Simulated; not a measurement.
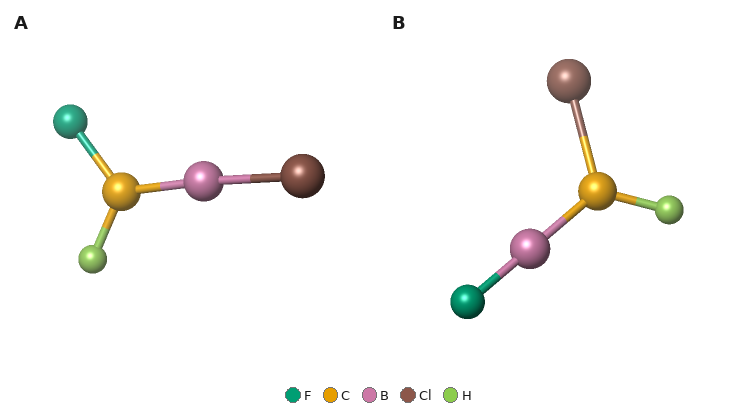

2 stationary structures of one formula. Geometries: PBE0-D4/def2-TZVP. Electronic energies: RHF-CCSD(T) (frozen core)/def2-TZVPP, without zero-point energy. No frequency run is at hand to confirm each as a minimum.

Which is lowest in energy, and by how much?

B is lowest (Cs); A lies 19.5 kcal/mol above it (Cs).

Give E(B) − E(A) in kcal/mol at these levels too: PBE0-D4/def2-TZVP; PBE0-D4/def2-TZVPP; PBE-D4/def2-TZVPP; ωB97M-V/def2-TZVPP; B3LYP-D4/def2-TZVPP; r2SCAN-D4/def2-TZVPP; RHF-CCSD(T) (frozen core)/def2-TZVPP.

```json
{"level": "PBE0-D4/def2-TZVP", "E(B) − E(A) (kcal/mol)": "−19.1"}
{"level": "PBE0-D4/def2-TZVPP", "E(B) − E(A) (kcal/mol)": "−19.1"}
{"level": "PBE-D4/def2-TZVPP", "E(B) − E(A) (kcal/mol)": "−18.0"}
{"level": "ωB97M-V/def2-TZVPP", "E(B) − E(A) (kcal/mol)": "−20.0"}
{"level": "B3LYP-D4/def2-TZVPP", "E(B) − E(A) (kcal/mol)": "−19.3"}
{"level": "r2SCAN-D4/def2-TZVPP", "E(B) − E(A) (kcal/mol)": "−18.8"}
{"level": "RHF-CCSD(T) (frozen core)/def2-TZVPP", "E(B) − E(A) (kcal/mol)": "−19.5"}
```

Timing: 14 timed runs behind this (inputs of 5 atoms) took 0.85 to 19 s of wall time each (median 2.2 s), on 2 threads of Arm Neoverse V1 or Intel Xeon Platinum 8488C. The hosts were shared with other jobs. The program was a development build.
